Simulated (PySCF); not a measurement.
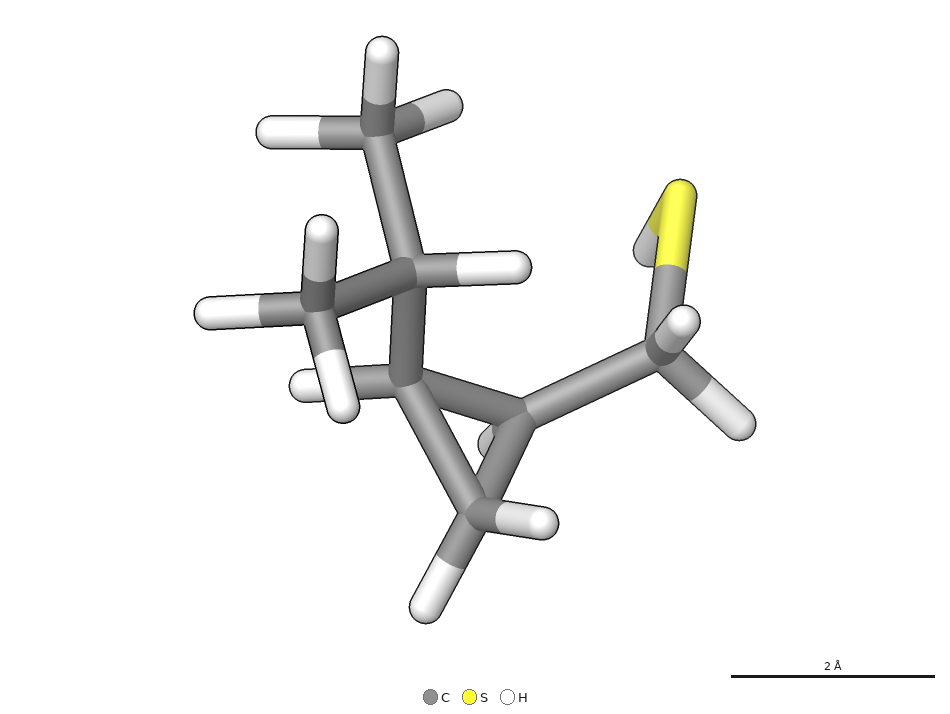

The picture shows a molecular structure as a stick model. Every bond is drawn as one stick, whatever its order.

> Count the atoms of each element.

C₇H₁₄S, 22 atoms: 7 carbon, 14 hydrogen and 1 sulfur.

> Give a SMILES string for it.

CC(C)[C@@H]1C[C@@H]1CS

> Count the bonded pairs by element.

13 C–H, 7 C–C, 1 C–S, 1 S–H.

> Does it have rings?

Independent rings (smallest set): 1 of 3 members.

> Give the symmetry (Schoenflies symbol).

C1.

The parts below concern this one geometry. Atoms keep their numbers from picture to picture. The computed structure is the end point of a PBE0-D3(BJ)/def2-SVP optimisation. No frequency run is at hand to confirm it as a minimum.

## Geometry

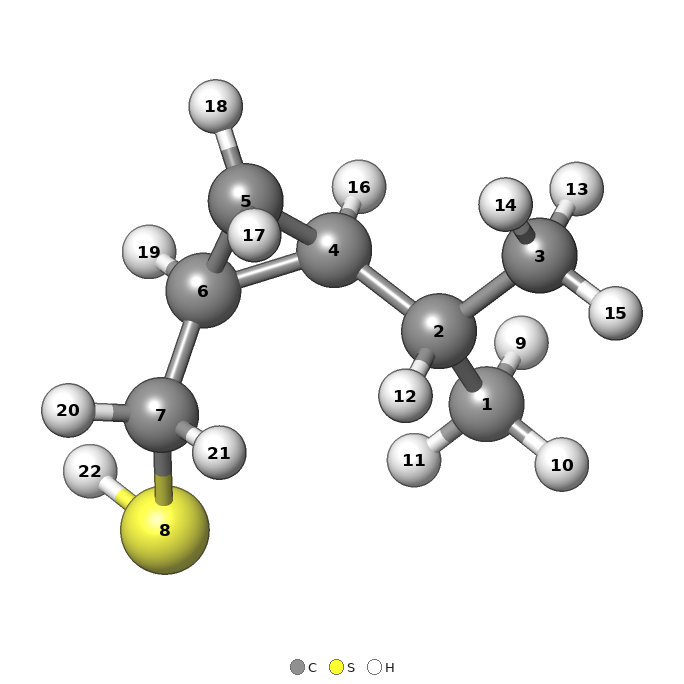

The atoms are numbered. No frequency run is at hand to confirm it as a minimum.

> What is the geometry at C3?

C3 has 4 neighbours (C2 at 1.53, H13 at 1.10, H14 at 1.10, H15 at 1.10 Å); the arrangement is tetrahedral.

> What is the geometry at C7?

C7 has 4 neighbours (C6 at 1.50, S8 at 1.83, H20 at 1.10, H21 at 1.10 Å); the arrangement is tetrahedral.

> How are the neighbours of atom 1 arranged?

C1 has 4 neighbours (C2 at 1.53, H9 at 1.10, H10 at 1.10, H11 at 1.10 Å); the arrangement is tetrahedral.

> How are the neighbours of atom 2 arranged?

C2 has 4 neighbours (C1 at 1.53, C3 at 1.53, C4 at 1.51, H12 at 1.10 Å); the arrangement is tetrahedral.

> What is the dihedral angle C2–C4–C6–C7?

2° in size, that is syn (eclipsed).

## Electronic properties

No frequency run is at hand to confirm it as a minimum. Method: PBE0/pcSseg-1 in dimethylsulfoxide (IEF-PCM) (PySCF 2.14.0).

Predict the main results.

- dipole moment: 2.26 D
- HOMO energy (Kohn–Sham orbital): −6.83 eV
- LUMO energy (Kohn–Sham orbital): 0.84 eV
- HOMO–LUMO gap: 7.66 eV

## Charges

The questions are on ESP-fitted charges. No frequency run is at hand to confirm it as a minimum. Method: PBE0/pcSseg-1 in chloroform (IEF-PCM) (PySCF 2.14.0).

Give the ESP-fitted charges atom by atom.

```
atom  value (e)
  C1      −0.41
  C2       0.59
  C3      −0.69
  C4      −0.37
  C5      −0.30
  C6      −0.05
  C7      −0.31
  S8      −0.37
  H9       0.08
 H10       0.10
 H11       0.08
 H12      −0.01
 H13       0.16
 H14       0.16
 H15       0.14
 H16       0.16
 H17       0.12
 H18       0.14
 H19       0.15
 H20       0.14
 H21       0.24
 H22       0.24
```

## Ring current

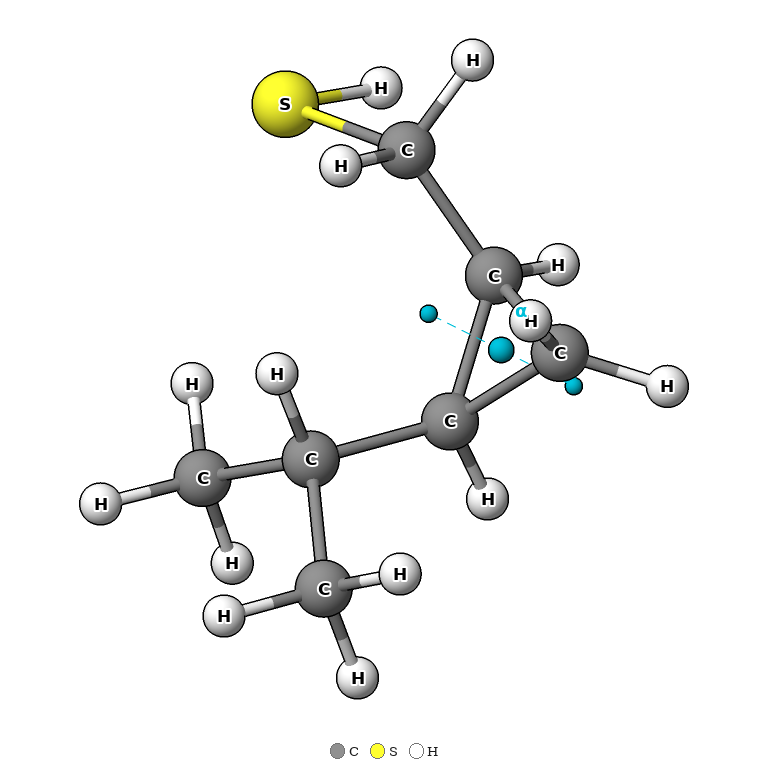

The small points mark where nucleus-independent chemical shifts (NICS) were computed: at the centre of each lettered ring and 1 Å above and below it. No frequency run is at hand to confirm it as a minimum. Method: GIAO PBE0/pcSseg-1 NMR shielding, non-relativistic, IEF-PCM chloroform (PySCF 2.14.0).

Give NICS(0), NICS(1) and the out-of-plane component NICS(1)zz for each ring (means of the two sides).

```tsv
ring	members	NICS(0)	NICS(1)	NICS(1)zz
α	C3	−42.1	−8.3	−19.8
```

Values in ppm.

Wall-clock times with 22 atoms in the input: PBE0/pcSseg-1 NMR shielding (2 runs), 42 to 44 s each; PBE0-D3(BJ)/def2-SVP geometry optimisation, 78 s. They ran on one thread (processor not recorded). The times give a sense of scale, and aren't a controlled comparison.
